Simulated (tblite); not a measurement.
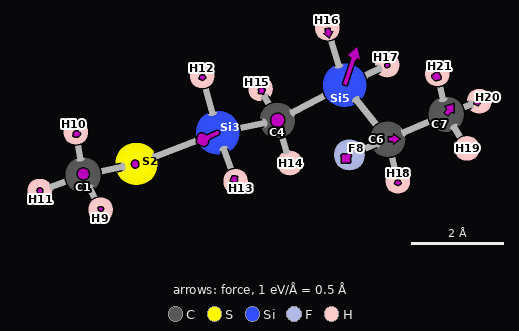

Starting geometry of C4H13FSSi2 with the computed forces as purple arrows. Style: ball-and-stick. Shown from a free direction.

Theory: tblite, GFN2-xTB geometry optimisation, gas phase. 

### What follows when this structure is relaxed?

It isn't relaxed: the largest force vector, on Si5, is 1.93 eV/Å. The final displacements have little in common with the starting forces (cosine between the two patterns 0.09). The atom that moves furthest after the best rigid fit is H12 (0.54 Å). Largest moves by element: H 0.54 Å, F 0.47 Å, S 0.23 Å, Si 0.22 Å, C 0.18 Å. Some distances before and after: Si3–C4 1.838 → 1.897 Å, Si5–C6 1.875 → 1.921 Å, C4–Si5 1.852 → 1.891 Å, Si5–H16 1.493 → 1.464 Å. Among the angles between lasting bonds that change: Si3–C4–Si5 108.3° → 114.9°, H16–Si5–H17 105.2° → 110.9°, C4–Si5–C6 113.6° → 108.0°. The energy falls by 0.223 eV in 146 geometry steps.

Run time: the GFN2-xTB geometry optimisation behind this (21 atoms in its input) needed 4.5 s of wall time on one thread of Intel Xeon at 2.5 GHz, with a peak memory of 0.18 GiB. The host was shared, so the time is rough.
